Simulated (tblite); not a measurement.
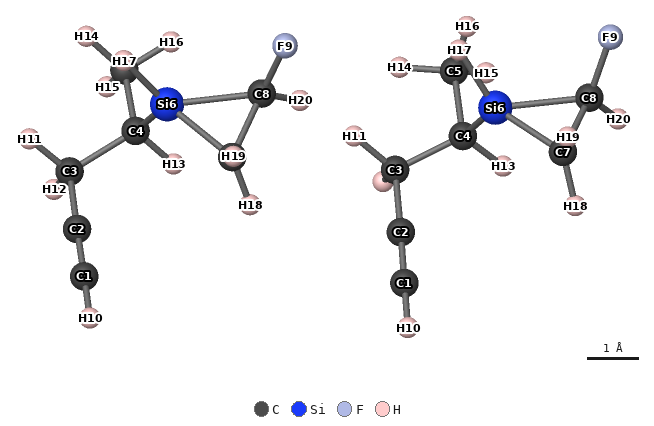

Two geometries of C7H11FSi, drawn at one scale. One is the start of a relaxation, the other its converged end. The picture is a ball-and-stick view, seen from a free direction.

All numbers below come from tblite, GFN2-xTB geometry optimisation, gas phase. 

Question: Which one is relaxed?

Answer: The left one is the relaxed one. After 125 geometry steps the energy has fallen by 81.0 kJ/mol. H16 moves most after the best rigid fit: 1.20 Å. Largest moves by element: H 1.20 Å, F 0.62 Å, C 0.23 Å, Si 0.10 Å. Among the contacts that change: C4–Si6 1.843 → 1.901 Å, Si6–C7 1.831 → 1.885 Å, C3–C4 1.497 → 1.535 Å, C7–H18 1.115 → 1.080 Å. Among the angles between lasting bonds that change: F9–C8–H20 117.6° → 107.9°, Si6–C8–H20 118.4° → 125.5°, C4–Si6–C8 111.3° → 118.2°. Among other motions, torsion angles change about C4–C5 by about 60°.

The GFN2-xTB geometry optimisation behind this (20 atoms in its input) took 1.9 s of wall time on one thread of Arm Neoverse N1, with a peak memory of 0.18 GiB. The host was shared with other jobs.
